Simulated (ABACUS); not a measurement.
## Band-structure run of Ta4NiO11 (part 1 of 4)

Ta4NiO11 (16 atoms in the cell), computed with Kohn-Sham DFT of a periodic cell, PBE, PseudoDojo NC SR 0.5 PBE standard, spin-polarised (ABACUS 3.10.1).

The structure was built on a prototype by a generator; it need not be a known phase.

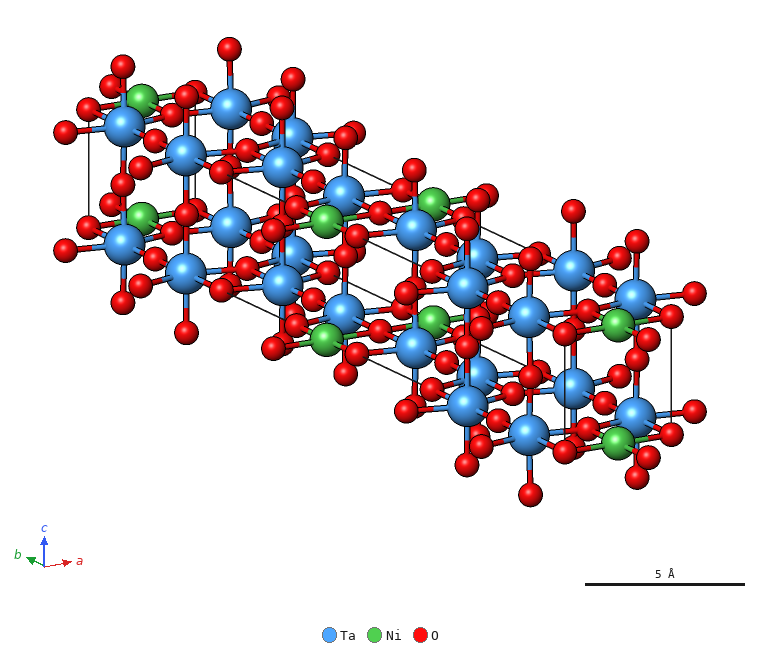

The input geometry (ball-and-stick view of the cell 2 times as large as that of the calculation, set on its symmetry axes, seen at an oblique angle; bonded neighbours outside the cell are drawn too). An atom can appear more than once, as a periodic image.

**The input**
```python
"""ABACUS run from a structure file: ASE reads it, the script writes STRU, KPT and INPUT."""
import re
import subprocess
import spglib
from ase import Atoms
from ase.io import read
from ase.units import Bohr

atoms = read("Ta4NiO11.cif")
cell, frac, numbers = spglib.standardize_cell((atoms.cell[:], atoms.get_scaled_positions(), atoms.numbers), to_primitive=True, symprec=1e-4)
atoms = Atoms(numbers=numbers, cell=cell, scaled_positions=frac, pbc=True)  # the primitive cell
atoms = atoms[(-atoms.numbers).argsort(kind="stable")]  # ABACUS lists atoms element by element
pseudo = {'Ta': 'Ta.upf', 'Ni': 'Ni.upf', 'O': 'O.upf'}
orbital = {'Ta': 'Ta_confined-atom_7au_3s2p2d1f.orb', 'Ni': 'Ni_confined-atom_7au_3s2p2d1f.orb', 'O': 'O_confined-atom_6au_2s2p1d.orb'}
magmoms = [0.0, 0.0, 0.0, 0.0, 1.0, 0.0, 0.0, 0.0, 0.0, 0.0, 0.0, 0.0, 0.0, 0.0, 0.0, 0.0]
kmesh = [5, 5, 5]
params = {
    'suffix': 'Ta4NiO11',
    'calculation': 'scf',
    'basis_type': 'lcao',
    'pseudo_dir': './',
    'orbital_dir': './',
    'symmetry': 1,
    'dft_functional': 'pbe',
    'ecutwfc': 100,
    'pseudo_rcut': 7,
    'nspin': 2,
    'nbands': 89,
    'ks_solver': 'genelpa',
    'smearing_method': 'fd',
    'smearing_sigma': 0.00367493,
    'scf_thr': 1e-07,
    'scf_nmax': 100,
    'mixing_type': 'broyden',
    'mixing_beta': 0.4,
    'cal_force': 1,
    'cal_stress': 1,
    'out_mul': 1,
    'out_chg': 1,
    'out_pot': 2,
    'out_elf': 1,
}

symbols = atoms.get_chemical_symbols()
elements = list(dict.fromkeys(symbols))
lines = ["ATOMIC_SPECIES"] + [f"{e} {atoms.get_masses()[symbols.index(e)]:.4f} {pseudo[e]}" for e in elements]
if orbital:
    lines += ["", "NUMERICAL_ORBITAL"] + [orbital[e] for e in elements]
lines += ["", "LATTICE_CONSTANT", f"{1 / Bohr:.10f}", "", "LATTICE_VECTORS"]
lines += [" ".join(f"{x:.10f}" for x in v) for v in atoms.cell]
lines += ["", "ATOMIC_POSITIONS", "Direct"]
for e in elements:
    lines += ["", e, "0.0", str(symbols.count(e))]
    for i, p in enumerate(atoms.get_scaled_positions(wrap=False)):
        if symbols[i] == e:
            mag = "" if magmoms is None else " mag " + " ".join(str(x) for x in (magmoms[i] if isinstance(magmoms[i], list) else [magmoms[i]]))
            lines.append(" ".join(f"{x:.10f}" for x in p) + " 1 1 1" + mag)
open("STRU", "w").write("\n".join(lines) + "\n")
open("KPT", "w").write("K_POINTS\n0\nGamma\n%d %d %d 0 0 0\n" % tuple(kmesh))
open("INPUT", "w").write("INPUT_PARAMETERS\n" + "".join(f"{k:<20s}{v}\n" for k, v in params.items()))

done = subprocess.run(['mpirun', '-np', '8', 'abacus'])
if done.returncode:
    raise SystemExit(done.returncode)
log = open("OUT.Ta4NiO11/running_scf.log").read()
print("final energy (eV):", re.findall(r"FINAL_ETOT_IS (\S+)", log))
```

**File Ta4NiO11.cif**
```
data_Ta4NiO11
_cell_length_a 3.90990000
_cell_length_b 29.65946000
_cell_length_c 3.88590000
_cell_angle_alpha 90.00000000
_cell_angle_beta 90.00000000
_cell_angle_gamma 90.00000000
_space_group_name_H-M_alt 'Cmmm'
_space_group_name_Hall '-C 2 2'
_space_group_IT_number 65
loop_
_space_group_symop_operation_xyz
'x,y,z'
'-x,-y,-z'
'-x,-y,z'
'x,y,-z'
'x,-y,-z'
'-x,y,z'
'-x,y,-z'
'x,-y,z'
'x+1/2,y+1/2,z'
'-x+1/2,-y+1/2,-z'
'-x+1/2,-y+1/2,z'
'x+1/2,y+1/2,-z'
'x+1/2,-y+1/2,-z'
'-x+1/2,y+1/2,z'
'-x+1/2,y+1/2,-z'
'x+1/2,-y+1/2,z'
loop_
_atom_site_label
_atom_site_type_symbol
_atom_site_symmetry_multiplicity
_atom_site_Wyckoff_symbol
_atom_site_fract_x
_atom_site_fract_y
_atom_site_fract_z
_atom_site_occupancy
Ta1 Ta 4 i 0.5000000000 0.2956300000 0.0000000000 1
Ta2 Ta 4 i 0.0000000000 0.0754900000 0.0000000000 1
Ni1 Ni 2 b 0.5000000000 0.0000000000 0.0000000000 1
O1 O 4 i 0.5000000000 0.3601300000 0.0000000000 1
O2 O 4 i 0.0000000000 0.2789300000 0.0000000000 1
O3 O 4 i 0.5000000000 0.0635500000 0.0000000000 1
O4 O 2 a 0.0000000000 0.0000000000 0.0000000000 1
O5 O 4 j 0.0000000000 0.0721000000 0.5000000000 1
O6 O 4 j 0.0000000000 0.2056400000 0.5000000000 1
```

**File INPUT**
```
INPUT_PARAMETERS
suffix              Ta4NiO11
calculation         scf
basis_type          lcao
pseudo_dir          ./
orbital_dir         ./
symmetry            1
dft_functional      pbe
ecutwfc             100
pseudo_rcut         7
nspin               2
nbands              89
ks_solver           genelpa
smearing_method     fd
smearing_sigma      0.00367493
scf_thr             1e-07
scf_nmax            100
mixing_type         broyden
mixing_beta         0.4
cal_force           1
cal_stress          1
out_mul             1
out_chg             1
out_pot             2
out_elf             1
```

**File STRU**
```
ATOMIC_SPECIES
Ta 180.9479 Ta.upf
Ni 58.6934 Ni.upf
O 15.9990 O.upf

NUMERICAL_ORBITAL
Ta_confined-atom_7au_3s2p2d1f.orb
Ni_confined-atom_7au_3s2p2d1f.orb
O_confined-atom_6au_2s2p1d.orb

LATTICE_CONSTANT
1.8897261258

LATTICE_VECTORS
1.9549500000 -14.8297300000 0.0000000000
1.9549500000 14.8297300000 0.0000000000
0.0000000000 0.0000000000 3.8859000000

ATOMIC_POSITIONS
Direct

Ta
0.0
4
0.2043700000 0.7956300000 0.0000000000 1 1 1 mag 0.0
0.7956300000 0.2043700000 0.0000000000 1 1 1 mag 0.0
0.9245100000 0.0754900000 0.0000000000 1 1 1 mag 0.0
0.0754900000 0.9245100000 0.0000000000 1 1 1 mag 0.0

Ni
0.0
1
0.5000000000 0.5000000000 0.0000000000 1 1 1 mag 1.0

O
0.0
11
0.1398700000 0.8601300000 0.0000000000 1 1 1 mag 0.0
0.8601300000 0.1398700000 0.0000000000 1 1 1 mag 0.0
0.7210700000 0.2789300000 0.0000000000 1 1 1 mag 0.0
0.2789300000 0.7210700000 0.0000000000 1 1 1 mag 0.0
0.4364500000 0.5635500000 0.0000000000 1 1 1 mag 0.0
0.5635500000 0.4364500000 0.0000000000 1 1 1 mag 0.0
-0.0000000000 0.0000000000 0.0000000000 1 1 1 mag 0.0
0.9279000000 0.0721000000 0.5000000000 1 1 1 mag 0.0
0.0721000000 0.9279000000 0.5000000000 1 1 1 mag 0.0
0.7943600000 0.2056400000 0.5000000000 1 1 1 mag 0.0
0.2056400000 0.7943600000 0.5000000000 1 1 1 mag 0.0
```

**File KPT**
```
K_POINTS
0
Gamma
5 5 5 0 0 0
```

Machine: 8 threads of Intel Xeon (Granite Rapids), 64 GiB of memory available, shared host.

Command:
```bash
OMP_NUM_THREADS=1 python run_abacus.py > log
```

**What the program printed**
```
ABACUS v3.10.1

               Atomic-orbital Based Ab-initio Computation at UStc

 ------------------------------------------------------------------------------------

 READING GENERAL INFORMATION
                           global_out_dir = OUT.Ta4NiO11/
                           global_in_card = INPUT
                               pseudo_dir = ./
                              orbital_dir = ./
                                    DSIZE = 8
                                    GSIZE = 1

 READING UNITCELL INFORMATION
                                    ntype = 3
                  lattice constant (Bohr) = 1.88973
              lattice constant (Angstrom) = 1

 READING ATOM TYPE 1
                               atom label = Ta
                      L=0, number of zeta = 3
                      L=1, number of zeta = 2
                      L=2, number of zeta = 2
                      L=3, number of zeta = 1
             number of atom for this type = 4
               magnetization of element 1 = 0

 READING ATOM TYPE 2
                               atom label = Ni
                      L=0, number of zeta = 3
                      L=1, number of zeta = 2
                      L=2, number of zeta = 2
                      L=3, number of zeta = 1
             number of atom for this type = 1
               magnetization of element 2 = 1

 READING ATOM TYPE 3
                               atom label = O
                      L=0, number of zeta = 2
                      L=1, number of zeta = 2
                      L=2, number of zeta = 1
             number of atom for this type = 11
               magnetization of element 3 = 0

                        TOTAL ATOM NUMBER = 16
DIRECT COORDINATES
    atom                   x                   y                   z     mag                  vx                  vy                  vz
taud_Ta1            0.2043700000        0.7956300000        0.0000000000  0.0000        0.0000000000        0.0000000000        0.0000000000
taud_Ta2            0.7956300000        0.2043700000        0.0000000000  0.0000        0.0000000000        0.0000000000        0.0000000000
taud_Ta3            0.9245100000        0.0754900000        0.0000000000  0.0000        0.0000000000        0.0000000000        0.0000000000
taud_Ta4            0.0754900000        0.9245100000        0.0000000000  0.0000        0.0000000000        0.0000000000        0.0000000000
taud_Ni1            0.5000000000        0.5000000000        0.0000000000  1.0000        0.0000000000        0.0000000000        0.0000000000
taud_O1            0.1398700000        0.8601300000        0.0000000000  0.0000        0.0000000000        0.0000000000        0.0000000000
taud_O2            0.8601300000        0.1398700000        0.0000000000  0.0000        0.0000000000        0.0000000000        0.0000000000
taud_O3            0.7210700000        0.2789300000        0.0000000000  0.0000        0.0000000000        0.0000000000        0.0000000000
taud_O4            0.2789300000        0.7210700000        0.0000000000  0.0000        0.0000000000        0.0000000000        0.0000000000
taud_O5            0.4364500000        0.5635500000        0.0000000000  0.0000        0.0000000000        0.0000000000        0.0000000000
taud_O6            0.5635500000        0.4364500000        0.0000000000  0.0000        0.0000000000        0.0000000000        0.0000000000
taud_O7            0.0000000000        0.0000000000        0.0000000000  0.0000        0.0000000000        0.0000000000        0.0000000000
taud_O8            0.9279000000        0.0721000000        0.5000000000  0.0000        0.0000000000        0.0000000000        0.0000000000
taud_O9            0.0721000000        0.9279000000        0.5000000000  0.0000        0.0000000000        0.0000000000        0.0000000000
taud_O10           0.7943600000        0.2056400000        0.5000000000  0.0000        0.0000000000        0.0000000000        0.0000000000
taud_O11           0.2056400000        0.7943600000        0.5000000000  0.0000        0.0000000000        0.0000000000        0.0000000000

                          Volume (Bohr^3) = 1520.5
                             Volume (A^3) = 225.315

 Lattice vectors: (Cartesian coordinate: in unit of a_0)
             +1.95495            -14.8297                  +0
             +1.95495            +14.8297                  +0
                   +0                  +0             +3.8859
 Reciprocal vectors: (Cartesian coordinate: in unit of 2 pi/a_0)
            +0.255761          -0.0337161                  +0
            +0.255761          +0.0337161                  -0
                   -0                  -0           +0.257341
 The esolver type has been set to : ksdft_lcao

                PAO radial cut off (Bohr) = 7

 Read in pseudopotential file is Ta.upf
                     pseudopotential type = NC
          exchange-correlation functional = PBE
                 nonlocal core correction = 1
                        valence electrons = 13
                                     lmax = 3
                           number of zeta = 4
                     number of projectors = 8
                           L of projector = 0
                           L of projector = 0
                           L of projector = 1
                           L of projector = 1
                           L of projector = 2
                           L of projector = 2
                           L of projector = 3
                           L of projector = 3
                PAO radial cut off (Bohr) = 7

 Read in pseudopotential file is Ni.upf
                     pseudopotential type = NC
          exchange-correlation functional = PBE
                 nonlocal core correction = 1
                        valence electrons = 18
                                     lmax = 2
                           number of zeta = 4
                     number of projectors = 6
                           L of projector = 0
                           L of projector = 0
                           L of projector = 1
                           L of projector = 1
                           L of projector = 2
                           L of projector = 2
                PAO radial cut off (Bohr) = 7

 Read in pseudopotential file is O.upf
                     pseudopotential type = NC
          exchange-correlation functional = PBE
                 nonlocal core correction = 1
                        valence electrons = 6
                                     lmax = 2
                           number of zeta = 2
                     number of projectors = 5
                           L of projector = 0
                           L of projector = 0
                           L of projector = 1
                           L of projector = 1
                           L of projector = 2
     initial pseudo atomic orbital number = 94
 The readin total magnetization is 1

 SETUP THE ELECTRONS NUMBER
            electron number of element Ta = 13
      total electron number of element Ta = 52
            electron number of element Ni = 18
      total electron number of element Ni = 18
             electron number of element O = 6
       total electron number of element O = 66
            AUTOSET number of electrons:  = 136
                           occupied bands = 68
                                   NLOCAL = 273
                                   NBANDS = 89
                                   NBANDS = 89
                                   NLOCAL = 273

%%%%%%%%%%%%%%%%%%%%%%%%%%%%%%%%%%%%%%%%%%%%%%%%%%%%%%%%%%%%%%%%%%%%%%%%%%%%%%%%%%%%%%%%%%%%%%%%%%%%%%%%%%
 Warning: the number of valence electrons in pseudopotential > 5 for Ta: [Xe] 4f14 5d3 6s2
 Warning: the number of valence electrons in pseudopotential > 10 for Ni: [Ar] 3d8 4s2
 Pseudopotentials with additional electrons can yield (more) accurate outcomes, but may be less efficient.
 If you're confident that your chosen pseudopotential is appropriate, you can safely ignore this warning.
%%%%%%%%%%%%%%%%%%%%%%%%%%%%%%%%%%%%%%%%%%%%%%%%%%%%%%%%%%%%%%%%%%%%%%%%%%%%%%%%%%%%%%%%%%%%%%%%%%%%%%%%%%

 SETUP THE PLANE WAVE BASIS
 energy cutoff for charge/potential (unit:Ry) = 400
            fft grid for charge/potential = [ 180, 180, 48 ]
                        fft grid division = [ 5, 5, 3 ]
        big fft grid for charge/potential = [ 36, 36, 16 ]
                                     nbxx = 2592
                                     nrxx = 194400

 SETUP PLANE WAVES FOR CHARGE/POTENTIAL
                    number of plane waves = 205455
                         number of sticks = 6589

 PARALLEL PW FOR CHARGE/POTENTIAL
     PROC   COLUMNS(POT)             PW
        1            823          25683
        2            824          25682
        3            824          25682
        4            824          25682
        5            824          25682
        6            824          25682
        7            823          25681
        8            823          25681
 --------------- sum -------------------
        8           6589         205455
                            number of |g| = 11266
                                  max |g| = 36.1814
                                  min |g| = 0.0181884

----------- Double Check Mixing Parameters Begin ------------
mixing_type: broyden
mixing_beta: 0.4
mixing_gg0: 1
mixing_gg0_min: 0.1
mixing_beta_mag: 1.6
mixing_gg0_mag: 0
mixing_ndim: 8
----------- Double Check Mixing Parameters End ------------

 LATTICE VECTORS: (CARTESIAN COORDINATE: IN UNIT OF A0)
             +1.95495            -14.8297                  +0
             +1.95495            +14.8297                  +0
                   +0                  +0             +3.8859
                       right hand lattice = 1
                                   NORM_A = 14.958
                                   NORM_B = 14.958
                                   NORM_C = 3.8859
                           ALPHA (DEGREE) = 90
                           BETA  (DEGREE) = 90
                           GAMMA (DEGREE) = 164.98

 The lattice vectors have been changed (STRU_SIMPLE.cif)
```

The PBE band structure behind this (16 atoms in its input) took 2.2 min on 8 MPI ranks of Intel Xeon 6975P-C (Granite Rapids). The machine was shared, so the time is rough.
